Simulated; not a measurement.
CH$_{5}$NO$_{2}$SeSi: several calculations on one system

Part 1: Relaxation

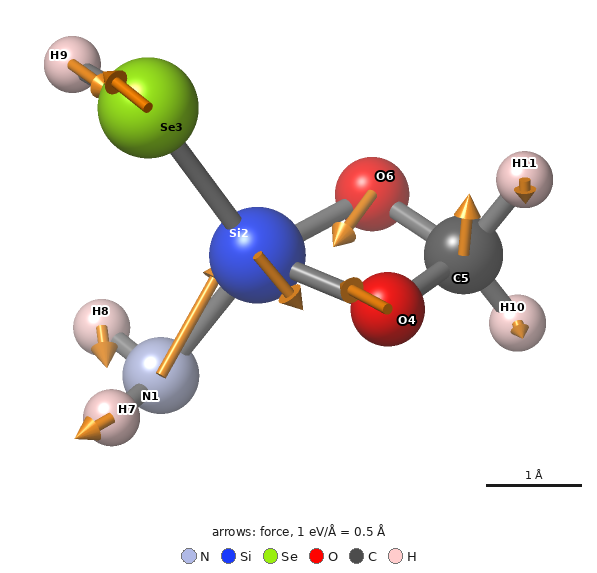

Starting geometry of CH5NO2SeSi with the computed forces as orange arrows. Style: ball-and-stick. Shown at a tilt.

The run was meant to prepare an end point of a later path (torsion) calculation, from a guessed geometry; whether the relaxed structure still is that end point isn't judged here.

Level of theory: RKS BHLYP-D4/def2-SVP. Settings: no spin polarisation; force threshold 0.015 eV/Å; at most 40 steps.

### What follows when this structure is relaxed?

It isn't relaxed: the largest force vector, on N1, is 2.84 eV/Å. The final displacements have little in common with the starting forces (cosine between the two patterns 0.24). The atom that moves furthest after the best rigid fit is H8 (1.08 Å). Largest moves by element: H 1.08 Å, N 0.36 Å, O 0.18 Å, Se 0.17 Å, Si 0.08 Å, C 0.04 Å. Near-neighbour distances that change, for instance: N1–Si2 1.780 → 1.681 Å, Se3–H9 1.559 → 1.462 Å, Si2–O4 1.719 → 1.681 Å, Si2–O6 1.707 → 1.677 Å. Bond angles that change, for instance: Si2–N1–H8 104.7° → 121.7°, Si2–N1–H7 108.6° → 123.7°, N1–Si2–O4 115.2° → 124.2°. Among other motions, torsion angles change about Si2–Se3 by about 20°. The energy falls by 68.8 kJ/mol in 13 accepted moves (17 points after the start). Largest force component: 2.6 eV/Å at the start, 0.012 eV/Å at the end. The line search rejected the trial steps at points 8, 10, 11, 14 of the run, counted from 0.

Part 2: Relaxation

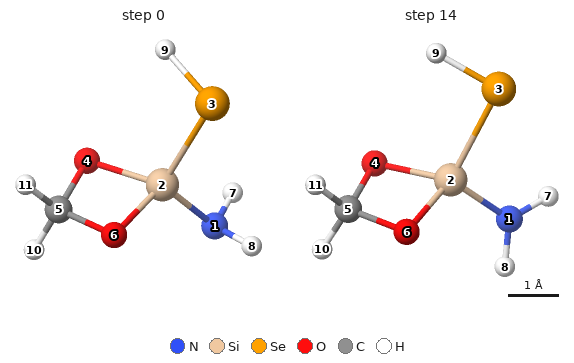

The structure of CH₅NO₂SeSi before (left) and after (right) a relaxation, at one scale.

The picture is a ball-and-stick view, seen at a tilt.

The run was meant to prepare an end point of a later path (torsion) calculation, from a guessed geometry; whether the relaxed structure still is that end point isn't judged here.

All numbers below come from RKS BHLYP-D4/def2-SVP.

Input file:
```yaml
crystal:
  periodic: [false, false, false]
  atoms:
    - { symbol: "N", position_ang: [-1.1294, -1.5048, 0.1956] }
    - { symbol: Si, position_ang: [0.1464, -0.2655, 0.1301] }
    - { symbol: Se, position_ang: [1.844, -0.619, 1.5627] }
    - { symbol: O, position_ang: [0.6997, 0.1339, -1.4478] }
    - { symbol: C, position_ang: [0.0853, 1.4102, -1.2574] }
    - { symbol: O, position_ang: [-0.4054, 1.3488, 0.0875] }
    - { symbol: H, position_ang: [-0.7195, -2.3917, 0.0089] }
    - { symbol: H, position_ang: [-1.4906, -1.4569, 1.1606] }
    - { symbol: H, position_ang: [2.89113, -0.73933, 0.41422] }
    - { symbol: H, position_ang: [-0.7449, 1.616, -1.9304] }
    - { symbol: H, position_ang: [0.8655, 2.1951, -1.2993] }
basis:
  gaussian: { orbitals: def2-SVP }
hamiltonian:
  xc: { name: BHLYP }
  dispersion: d4
relax:
  f_tol: 0.015
  max_steps: 40
```

Launched with:
```bash
dft run input.yaml --threads 2 --pin off --max-ram 3072MiB --backend cpu --events-out ev --progress --plain --runs-dir out
```

What changed between the two?

After 12 accepted moves (14 points after the start) the energy has fallen by 17.5 kcal/mol. Largest force component: 2.6 eV/Å at the start, 0.011 eV/Å at the end. The line search rejected the trial steps at points 10, 13 of the run, counted from 0. The largest move after the best rigid fit is that of H8, 1.01 Å. By element the largest moves are H 1.01 Å, Se 0.46 Å, N 0.31 Å, O 0.14 Å, Si 0.12 Å, C 0.07 Å. Among the contacts that change: N1–Si2 1.780 → 1.680 Å, Se3–H9 1.559 → 1.460 Å, Si2–O4 1.719 → 1.684 Å, Si2–O6 1.707 → 1.678 Å. Bond angles that change, for instance: Si2–N1–H8 104.7° → 121.8°, Si2–N1–H7 108.6° → 124.0°, N1–Si2–O4 115.2° → 124.0°. Among other motions, torsion angles change about Si2–Se3 by about 30°.

Part 3: Path

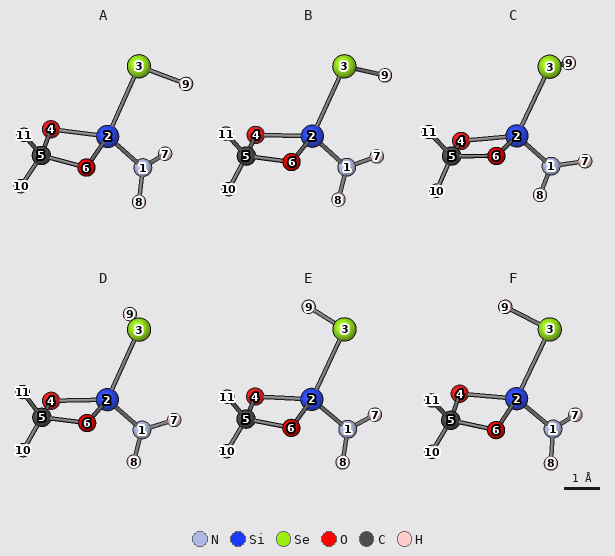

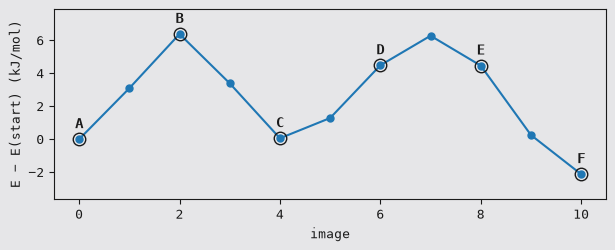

A search for the minimum-energy path of CH5NO2SeSi by the nudged elastic band. Images are numbered from 0 (start) to 10 (end). Frames A to F are images 0, 2, 4, 6, 8, 10. A ball-and-stick model, seen at a tilt.

The calculation used RKS BHLYP-D4/def2-SVP. Settings: 9 movable images; climbing image; force threshold 0.03 eV/Å; iteration limit 29; starting path through a guess of the saddle point.

Question: What happens along the path, and what is the barrier?

Answer: The path has more than one stage, and so few images may leave a stage unresolved. No bond forms or breaks between the ends. Among the angles between lasting bonds that change up to the highest image: Se3–Si2–O6 121.4° → 114.6°, Se3–Si2–O4 107.9° → 114.6°. The energy climbs by 6.4 kJ/mol to image 2 and then falls by 8.5 kJ/mol, so the end point sits at −2.1 kJ/mol. The profile has 2 maxima (images 2, 7) with a dip at image 4 (+0.1 kJ/mol), so the process runs in steps. The band converged in 21 iterations. The largest component of the band force went from 95 to 0.029 eV/Å. The climbing image converged on the top of the path. Its vibrational analysis gives one imaginary mode (215i cm⁻¹), as a transition state must have.

Cost: 17 min on 2 threads of Arm Neoverse V1, with other jobs on the host, peak memory 0.36 GiB.
